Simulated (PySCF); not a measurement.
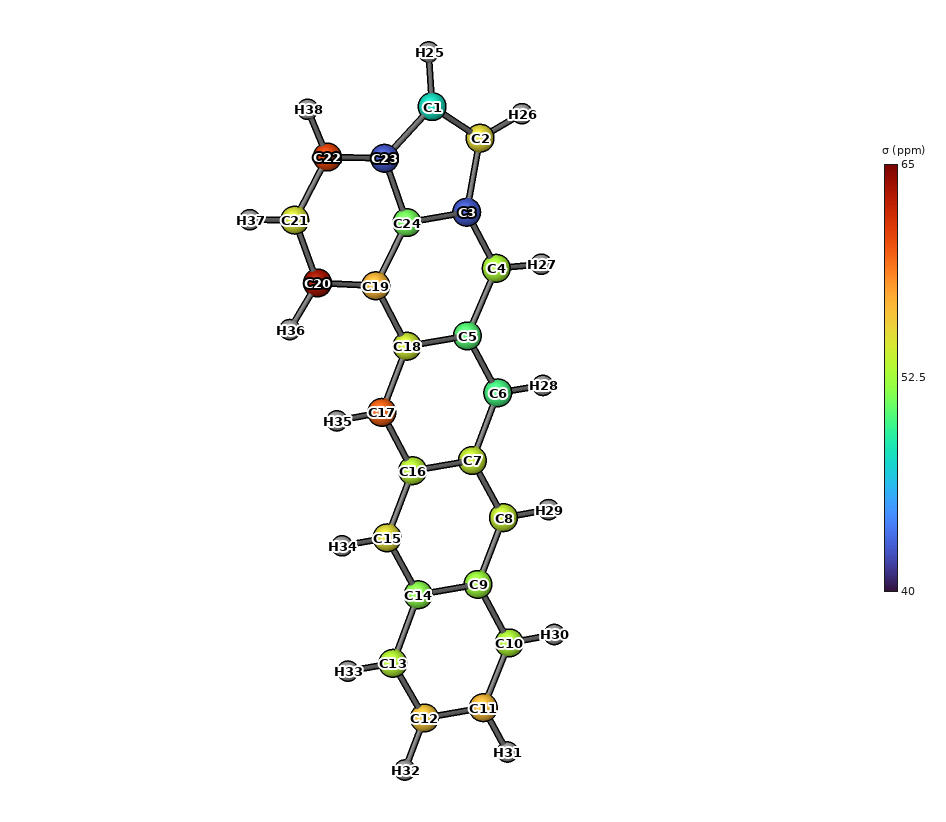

Atoms are coloured by their isotropic NMR shieldings (C only, the others grey). The geometry was computed by an optimisation with GFN2-xTB. No frequency run is at hand to confirm it as a minimum. Level of theory: GIAO B97-D/pcSseg-1 NMR shielding, non-relativistic, gas phase (PySCF 2.14.0).

List the isotropic NMR shieldings of the C atoms.

```
atom  σ (ppm)
  C1     48.0
  C2     55.2
  C3     42.7
  C4     52.8
  C5     50.4
  C6     50.0
  C7     53.9
  C8     53.8
  C9     52.4
 C10     52.9
 C11     56.6
 C12     56.1
 C13     53.3
 C14     51.8
 C15     55.0
 C16     53.4
 C17     59.7
 C18     54.2
 C19     56.8
 C20     63.3
 C21     54.6
 C22     60.9
 C23     42.5
 C24     51.2
```

Timing: the B97-D/pcSseg-1 NMR shielding run behind this (38 atoms in its input) took 56 s of wall time on one thread of Arm Neoverse V1, with a peak memory of 0.71 GiB. The host was shared with other jobs, which can slow a run.
